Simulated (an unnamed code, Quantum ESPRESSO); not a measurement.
# Mode couplings of AlAu in the L11 ordering in a second program, part 2 of 6

Each step names its level of theory.

So far. Step 2 (Tight relaxation): The largest force is now zero by symmetry and the largest stress component 1.1e-4 GPa. Step 3 (Ground state with pw.x): With these potentials, mesh and smearing the cell is at -0.35 GPa. The relaxed cell has a = 3.162, c = 12.045 Å (conventional setting).

The structure was built from a prototype and need not be the compound's stable phase.

## Step 4: Phonons and couplings with ph.x: Methfessel–Paxton smearing of 0.2 eV

Level of this step: DFT PBE, scalar-relativistic, plane waves, GBRV ultrasoft pseudopotentials (Quantum ESPRESSO).

ph.x gives each mode's frequency and linewidth; λ of a mode follows from Gaussian double-delta sums over the k mesh, here at four widths.

The input, ph.in:

```
phonons and couplings
&inputph
   prefix = 'x'
   outdir = './tmp'
   tr2_ph = 1.0d-15
   fildyn = 'x.dyn'
   fildvscf = 'dvscf'
   ldisp = .true.
   nq1 = 2
   nq2 = 2
   nq3 = 2
   electron_phonon = 'simple'
   el_ph_ngauss = 0
   el_ph_sigma = 0.00734986
   el_ph_nsigma = 4
   alpha_mix(1) = 0.5
   amass(1) = 26.9815
   amass(2) = 196.9666
/
```

Run with:

```
$ OMP_NUM_THREADS=1 mpirun -n 4 ph.x -nk 4 -in ph.in > ph.x.log
```

The log of the run:

```text
[banner, memory and clock lines left out]
Program PHONON v.7.5

     ./tmp/x.save/

     IMPORTANT: XC functional enforced from input :
     Exchange-correlation= PBE
                           (   1   4   3   4   0   0   0)
     Any further DFT definition will be discarded
     Please, verify this is what you really want

     G-vector sticks info

     Reading collected, re-writing distributed wavefunctions in ./tmp/

     Dynamical matrices for ( 2, 2, 2)  uniform grid of q-points
     (   4 q-points):
       N         xq(1)         xq(2)         xq(3)
       1   0.000000000   0.000000000   0.000000000
       2   0.223035041   0.223035041  -0.763191089
       3   0.446070081  -0.540156048  -0.540156048
       4  -0.317121007  -0.317121007  -0.317121007

     Number and degeneracy of irreps per q-point
       N         xq(1)         xq(2)         xq(3)   N irreps
       1   0.000000000   0.000000000   0.000000000       4
        1   1   2   2
       2   0.223035041   0.223035041  -0.763191089       6
     No degeneracy
       3   0.446070081  -0.540156048  -0.540156048       6
     No degeneracy
       4  -0.317121007  -0.317121007  -0.317121007       4
        1   2   1   2

     Saving dvscf to file. Distribute only q points, not irreducible representations.

     Calculation of q =    0.0000000   0.0000000   0.0000000

     phonons and couplings

     bravais-lattice index     =            0
     lattice parameter (alat)  =       8.3350  a.u.
     unit-cell volume          =     234.6637 (a.u.)^3
     number of atoms/cell      =            2
     number of atomic types    =            2
     kinetic-energy cut-off    =      45.0000  Ry
     charge density cut-off    =     360.0000  Ry
     convergence threshold     =      1.0E-15
     beta                      =       0.5000
     number of iterations used =            4
     Exchange-correlation= PBE
                           (   1   4   3   4   0   0   0)

     celldm(1)=    8.33498  celldm(2)=    0.00000  celldm(3)=    0.00000
     celldm(4)=    0.00000  celldm(5)=    0.00000  celldm(6)=    0.00000

     crystal axes: (cart. coord. in units of alat)
               a(1) = (  0.8636  0.3566  0.3566 )
               a(2) = (  0.3566  0.8636  0.3566 )
               a(3) = (  0.3566  0.3566  0.8636 )

     reciprocal axes: (cart. coord. in units 2 pi/alat)
               b(1) = (  1.5264 -0.4461 -0.4461 )
               b(2) = ( -0.4461  1.5264 -0.4461 )
               b(3) = ( -0.4461 -0.4461  1.5264 )

     Atoms inside the unit cell:

     Cartesian axes

     site n.  atom      mass           positions (alat units)
        1  Al     26.9815   tau(    1) = (    0.00000    0.00000    0.00000  )
        2  Au    196.9666   tau(    2) = (    0.78834    0.78834    0.78834  )

     Computing dynamical matrix for
                    q = (   0.0000000   0.0000000   0.0000000 )

     13 Sym.Ops. (with q -> -q+G )

     G cutoff =  633.5080  (  27009 G-vectors)     FFT grid: ( 54, 54, 54)
     G cutoff =  316.7540  (   9537 G-vectors)  smooth grid: ( 36, 36, 36)

     number of k points=    65  Methfessel-Paxton smearing, width (Ry)=  0.0147

     PseudoPot. # 1 for Al read from file:
     ./pseudo/Al.upf
     Pseudo is Ultrasoft + core correction, Zval =  3.0
     Using radial grid of  893 points,  3 beta functions with:
                l(1) =   0
                l(2) =   1
                l(3) =   2
     Q(r) pseudized with  8 coefficients,  rinner =    0.900   0.900   0.900
                                                       0.900   0.900

     PseudoPot. # 2 for Au read from file:
     ./pseudo/Au.upf
     Pseudo is Ultrasoft + core correction, Zval = 11.0
     Using radial grid of  985 points,  7 beta functions with:
                l(1) =   0
                l(2) =   0
                l(3) =   1
                l(4) =   1
                l(5) =   2
                l(6) =   2
                l(7) =   3
     Q(r) pseudized with  6 coefficients,  rinner =    1.900   1.900   1.900
                                                       1.900   1.900   1.900
                                                       1.900

     Mode symmetry, D_3d (-3m)  point group:

     Atomic displacements:
     There are    4 irreducible representations

     Representation     1      1 modes -  To be done

     Representation     2      1 modes -  To be done

     Representation     3      2 modes -  To be done

     Representation     4      2 modes -  To be done

     Alpha used in Ewald sum =   2.8000

     Representation #   1 mode #   1

     Self-consistent Calculation

     Pert. #  1: Fermi energy shift (Ry) =     0.0000E+00     0.0000E+00

      thresh= 1.000E-02 alpha_mix =  0.500 |ddv_scf|^2 =  4.097E-07

     Pert. #  1: Fermi energy shift (Ry) =     0.0000E+00     0.0000E+00

      thresh= 6.401E-05 alpha_mix =  0.500 |ddv_scf|^2 =  8.006E-08

     Pert. #  1: Fermi energy shift (Ry) =     0.0000E+00     0.0000E+00

      thresh= 2.829E-05 alpha_mix =  0.500 |ddv_scf|^2 =  5.947E-09

     Pert. #  1: Fermi energy shift (Ry) =     0.0000E+00     0.0000E+00

      thresh= 7.712E-06 alpha_mix =  0.500 |ddv_scf|^2 =  2.065E-11

     Pert. #  1: Fermi energy shift (Ry) =     0.0000E+00     0.0000E+00

      thresh= 4.544E-07 alpha_mix =  0.500 |ddv_scf|^2 =  8.844E-13

     Pert. #  1: Fermi energy shift (Ry) =     0.0000E+00     0.0000E+00

      thresh= 9.404E-08 alpha_mix =  0.500 |ddv_scf|^2 =  2.759E-14

     Pert. #  1: Fermi energy shift (Ry) =     0.0000E+00     0.0000E+00

      thresh= 1.661E-08 alpha_mix =  0.500 |ddv_scf|^2 =  5.086E-16

     End of self-consistent calculation

     Convergence has been achieved

     Representation #   2 mode #   2

     Self-consistent Calculation

     Pert. #  1: Fermi energy shift (Ry) =     8.6165E-27     5.0154E-37

      thresh= 1.000E-02 alpha_mix =  0.500 |ddv_scf|^2 =  1.955E-05

     Pert. #  1: Fermi energy shift (Ry) =     5.5145E-25     6.2693E-38

      thresh= 4.422E-04 alpha_mix =  0.500 |ddv_scf|^2 =  3.569E-06

     Pert. #  1: Fermi energy shift (Ry) =     0.0000E+00    -3.1347E-38

      thresh= 1.889E-04 alpha_mix =  0.500 |ddv_scf|^2 =  5.892E-09

     Pert. #  1: Fermi energy shift (Ry) =    -3.4466E-26     4.8979E-40

      thresh= 7.676E-06 alpha_mix =  0.500 |ddv_scf|^2 =  3.572E-10

     Pert. #  1: Fermi energy shift (Ry) =     6.7316E-29    -1.2245E-40

      thresh= 1.890E-06 alpha_mix =  0.500 |ddv_scf|^2 =  1.106E-11

     Pert. #  1: Fermi energy shift (Ry) =     0.0000E+00    -6.1224E-41

      thresh= 3.326E-07 alpha_mix =  0.500 |ddv_scf|^2 =  8.976E-13

     Pert. #  1: Fermi energy shift (Ry) =    -2.6926E-28     3.0612E-41

[...]
./pseudo/Au.upf
     Pseudo is Ultrasoft + core correction, Zval = 11.0
     Using radial grid of  985 points,  7 beta functions with:
[...]
Q(r) pseudized with  6 coefficients,  rinner =    1.900   1.900   1.900
                                                       1.900   1.900   1.900
                                                       1.900

     atomic species   valence    mass     pseudopotential
     Al                3.00    26.98150     Al( 1.00)
     Au               11.00   196.96660     Au( 1.00)

     12 Sym. Ops., with inversion, found

   Cartesian axes

     site n.     atom                  positions (alat units)
         1        Al     tau(   1) = (   0.0000000   0.0000000   0.0000000  )
         2        Au     tau(   2) = (   0.7883426   0.7883426   0.7883426  )

     number of k points=   130  Methfessel-Paxton smearing, width (Ry)=  0.0147

     Number of k-points >= 100: set verbosity='high' to print them.

     Dense  grid:    27009 G-vectors     FFT dimensions: (  54,  54,  54)

     Smooth grid:     9537 G-vectors     FFT dimensions: (  36,  36,  36)

     The potential is recalculated from file :
     ./tmp/_ph0/x.q_4/x.save/charge-density

     Starting wfcs are   13 atomic +    3 random wfcs

     Band Structure Calculation
     Davidson diagonalization with overlap

     ethr =  7.14E-11,  avg # of iterations = 19.1

     End of band structure calculation

     Number of k-points >= 100: set verbosity='high' to print the bands.

     the Fermi energy is    11.4389 ev

     Writing config to output data dir ./tmp/_ph0/x.q_4/x.save/ :
     XML data file

     phonons and couplings

     bravais-lattice index     =            0
     lattice parameter (alat)  =       8.3350  a.u.
     unit-cell volume          =     234.6637 (a.u.)^3
     number of atoms/cell      =            2
     number of atomic types    =            2
     kinetic-energy cut-off    =      45.0000  Ry
     charge density cut-off    =     360.0000  Ry
     convergence threshold     =      1.0E-15
     beta                      =       0.5000
     number of iterations used =            4
     Exchange-correlation= PBE
                           (   1   4   3   4   0   0   0)

     celldm(1)=    8.33498  celldm(2)=    0.00000  celldm(3)=    0.00000
     celldm(4)=    0.00000  celldm(5)=    0.00000  celldm(6)=    0.00000

     crystal axes: (cart. coord. in units of alat)
               a(1) = (  0.8636  0.3566  0.3566 )
               a(2) = (  0.3566  0.8636  0.3566 )
               a(3) = (  0.3566  0.3566  0.8636 )

     reciprocal axes: (cart. coord. in units 2 pi/alat)
               b(1) = (  1.5264 -0.4461 -0.4461 )
               b(2) = ( -0.4461  1.5264 -0.4461 )
               b(3) = ( -0.4461 -0.4461  1.5264 )

     Atoms inside the unit cell:

     Cartesian axes

     site n.  atom      mass           positions (alat units)
        1  Al     26.9815   tau(    1) = (    0.00000    0.00000    0.00000  )
        2  Au    196.9666   tau(    2) = (    0.78834    0.78834    0.78834  )

     Computing dynamical matrix for
                    q = (  -0.3171210  -0.3171210  -0.3171210 )

     13 Sym.Ops. (with q -> -q+G )

     G cutoff =  633.5080  (  27009 G-vectors)     FFT grid: ( 54, 54, 54)
     G cutoff =  316.7540  (   9537 G-vectors)  smooth grid: ( 36, 36, 36)

     number of k points=   130  Methfessel-Paxton smearing, width (Ry)=  0.0147

     PseudoPot. # 1 for Al read from file:
     ./pseudo/Al.upf
     Pseudo is Ultrasoft + core correction, Zval =  3.0
     Using radial grid of  893 points,  3 beta functions with:
[...]
l(3) =   2
     Q(r) pseudized with  8 coefficients,  rinner =    0.900   0.900   0.900
                                                       0.900   0.900

     PseudoPot. # 2 for Au read from file:
     ./pseudo/Au.upf
     Pseudo is Ultrasoft + core correction, Zval = 11.0
     Using radial grid of  985 points,  7 beta functions with:
                l(1) =   0
                l(2) =   0
                l(3) =   1
                l(4) =   1
                l(5) =   2
                l(6) =   2
                l(7) =   3
     Q(r) pseudized with  6 coefficients,  rinner =    1.900   1.900   1.900
                                                       1.900   1.900   1.900
                                                       1.900

     Mode symmetry, D_3d (-3m)  point group:

     Atomic displacements:
     There are    4 irreducible representations

     Representation     1      1 modes -  To be done

     Representation     2      2 modes -  To be done

     Representation     3      1 modes -  To be done

     Representation     4      2 modes -  To be done

     Alpha used in Ewald sum =   2.8000

     Representation #   1 mode #   1

     Self-consistent Calculation

[...]
End of self-consistent calculation

     Convergence has been achieved

     Representation #   2 modes #   2   3

     Self-consistent Calculation

[...]
End of self-consistent calculation

     Convergence has been achieved

     Representation #   3 mode #   4

     Self-consistent Calculation

[...]
thresh= 1.826E-08 alpha_mix =  0.500 |ddv_scf|^2 =  2.146E-15

      thresh= 4.632E-09 alpha_mix =  0.500 |ddv_scf|^2 =  2.124E-17

     End of self-consistent calculation

     Convergence has been achieved

     Representation #   4 modes #   5   6

     Self-consistent Calculation

      thresh= 1.000E-02 alpha_mix =  0.500 |ddv_scf|^2 =  1.460E-08

      thresh= 1.208E-05 alpha_mix =  0.500 |ddv_scf|^2 =  3.362E-09

      thresh= 5.799E-06 alpha_mix =  0.500 |ddv_scf|^2 =  6.976E-12

      thresh= 2.641E-07 alpha_mix =  0.500 |ddv_scf|^2 =  1.339E-13

      thresh= 3.659E-08 alpha_mix =  0.500 |ddv_scf|^2 =  8.221E-15

      thresh= 9.067E-09 alpha_mix =  0.500 |ddv_scf|^2 =  1.400E-16

     End of self-consistent calculation

     Convergence has been achieved

     Number of q in the star =    1
     List of q in the star:
          1  -0.317121007  -0.317121007  -0.317121007

     Diagonalizing the dynamical matrix

     q = (   -0.317121007  -0.317121007  -0.317121007 )

 **************************************************************************
     freq (    1) =       1.781406 [THz] =      59.421310 [cm-1]
     freq (    2) =       1.781406 [THz] =      59.421310 [cm-1]
     freq (    3) =       2.769656 [THz] =      92.385778 [cm-1]
     freq (    4) =       4.509005 [THz] =     150.404227 [cm-1]
     freq (    5) =       4.509005 [THz] =     150.404227 [cm-1]
     freq (    6) =       9.126259 [THz] =     304.419226 [cm-1]
 **************************************************************************

     Mode symmetry, D_3d (-3m)  point group:

     freq (   1-   2) =         59.4  [cm-1]   --> E_g  L_3
     freq (   3-   3) =         92.4  [cm-1]   --> A_1g L_1
     freq (   4-   5) =        150.4  [cm-1]   --> E_u  L_3'
     freq (   6-   6) =        304.4  [cm-1]   --> A_2u L_2'

     Gaussian Broadening:   0.007 Ry, ngauss=   0
     DOS =  4.537490 states/spin/Ry/Unit Cell at Ef= 11.425847 eV
     double delta at Ef =457.847149
[...]
Gaussian Broadening:   0.015 Ry, ngauss=   0
     DOS =  4.873983 states/spin/Ry/Unit Cell at Ef= 11.436749 eV
     double delta at Ef =174.551341
[...]
Gaussian Broadening:   0.022 Ry, ngauss=   0
     DOS =  4.839425 states/spin/Ry/Unit Cell at Ef= 11.433343 eV
     double delta at Ef =109.341118
[...]
lambda(    5)=  0.0167   gamma=    1.57 GHz
     lambda(    6)=  0.1334   gamma=   51.33 GHz

     Gaussian Broadening:   0.029 Ry, ngauss=   0
     DOS =  4.690861 states/spin/Ry/Unit Cell at Ef= 11.433795 eV
     double delta at Ef = 80.769080
     lambda(    1)=  0.1644   gamma=    2.34 GHz
     lambda(    2)=  0.1644   gamma=    2.34 GHz
     lambda(    3)=  0.0244   gamma=    0.84 GHz
     lambda(    4)=  0.0143   gamma=    1.30 GHz
     lambda(    5)=  0.0143   gamma=    1.30 GHz
     lambda(    6)=  0.0995   gamma=   37.14 GHz
```

Numbers from this step:

```
highest frequency, solved or plainly interpolated : 304.4 cm⁻¹
omega log against width                           : 10.3, 11.1, 11.56, 12.23 meV, at widths 0.1 to 0.4 eV
```

As ph.x prints them, no sum rule imposed; at the zone centre the sum is no linewidth. Double-delta sums:

```
  q1    q2    q3  star  mode  omega (meV)  lambda_q, sigma 0.1 eV  lambda_q, sigma 0.2 eV  lambda_q, sigma 0.3 eV  lambda_q, sigma 0.4 eV  half width at sigma 0.2 (meV)
   0     0     0     1     1      -0.8266                       0                       0                       0                       0                              0
   0     0     0     1     2      -0.8266                       0                       0                       0                       0                              0
   0     0     0     1     3      -0.2747                       0                       0                       0                       0                              0
   0     0     0     1     4        17.24                       0                       0                 1.00e-4                  0.0011                              0
   0     0     0     1     5        17.24                       0                       0                 1.00e-4                  0.0011                              0
   0     0     0     1     6        28.83                       0                       0                 3.00e-4                  0.0041                              0
   0     0  -0.5     3     1        6.812                  0.1439                  0.3055                  0.2482                  0.1974                        0.01596
   0     0  -0.5     3     2        8.854                  0.4991                  0.1811                  0.1164                  0.0961                        0.01596
   0     0  -0.5     3     3         12.2                  0.1793                  0.0762                  0.0701                  0.0604                        0.01278
   0     0  -0.5     3     4        19.14                  0.0566                  0.1591                  0.1429                  0.1185                        0.06559
   0     0  -0.5     3     5        27.92                  0.0216                   0.052                  0.0799                  0.1282                        0.04566
   0     0  -0.5     3     6        32.89                  0.0105                  0.0162                  0.0209                  0.0291                        0.01973
   0  -0.5  -0.5     3     1        6.148                  0.5302                  0.2036                  0.1701                  0.1485                       0.008644
   0  -0.5  -0.5     3     2        6.736                  0.0532                  0.0588                  0.0415                  0.0376                       0.003019
   0  -0.5  -0.5     3     3        7.716                  0.0166                  0.0254                  0.0258                  0.0295                       0.001696
   0  -0.5  -0.5     3     4        18.82                  0.3974                  0.1478                  0.1102                  0.0875                        0.05893
   0  -0.5  -0.5     3     5         27.2                  0.0943                  0.1073                  0.0867                  0.0835                        0.08933
   0  -0.5  -0.5     3     6        30.74                  0.0089                  0.0109                  0.0083                  0.0078                        0.01154
-0.5  -0.5  -0.5     1     1        7.367                   1.013                  0.3161                  0.1971                  0.1644                        0.01931
-0.5  -0.5  -0.5     1     2        7.367                   1.013                  0.3161                  0.1971                  0.1644                        0.01931
-0.5  -0.5  -0.5     1     3        11.45                  0.0662                  0.0251                  0.0239                  0.0244                       0.003722
-0.5  -0.5  -0.5     1     4        18.65                  0.0503                  0.0198                  0.0167                  0.0143                       0.007775
-0.5  -0.5  -0.5     1     5        18.65                  0.0503                  0.0198                  0.0167                  0.0143                       0.007775
-0.5  -0.5  -0.5     1     6        37.74                  0.4606                  0.2064                  0.1334                  0.0995                          0.331
```

Mean over the q mesh without its centre; few wavevectors enter, so none of the widths can be taken as converged. Coupling constant λ, lambda against Gaussian width:

```
Gaussian width (eV)  coupling constant λ, lambda
              0.100                         1.24
              0.200                        0.705
              0.300                        0.564
              0.400                        0.508
```

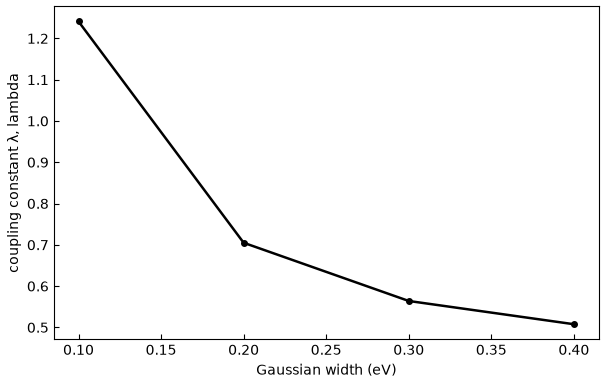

Coupling constant λ, lambda against Gaussian width.

λ runs from 1.24 at 0.1 eV to 0.508 at 0.4 eV.

[end of part 2 of 6]

[Logs are printed without paths, hosts, clocks, repeated set-up lines and the standing remarks that a program may print on its own settings, such as how far it seeks lower states.]

[Hosts, paths, dates, database ids (printed as entryN), source tags and the programs' standing remarks are cut or masked in the printed files.]
